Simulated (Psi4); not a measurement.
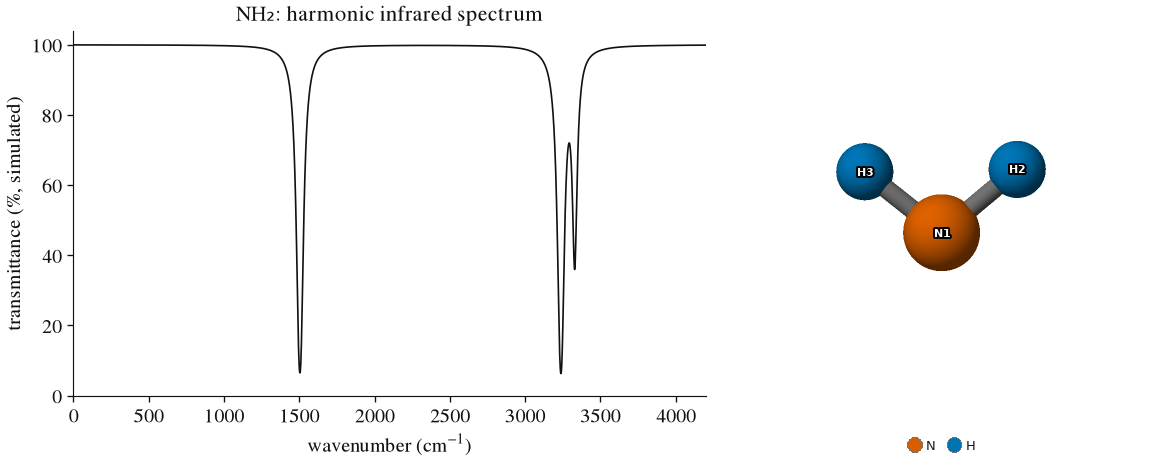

Infrared spectrum of NH₂, SMILES [NH2], doublet. Unscaled harmonic wavenumbers and double-harmonic intensities, BP86/cc-pVTZ, Psi4, at a geometry relaxed at this level, isolated molecule. Lorentzian lines of 30 cm⁻¹ full width. Close modes add up in the curve.

List the modes.

Answer.
| cm⁻¹ | km/mol |
| --- | --- |
| 1504.7 | 18.8 |
| 3237.8 | 18.8 |
| 3329.2 | 6.5 |

The Psi4 run behind this (3 atoms in its input) needed 17 s of wall time on one thread of Intel Xeon 6975P-C (Granite Rapids). Command: `psi4 input.dat output.dat -n 1`. The host was shared, so the time is rough.
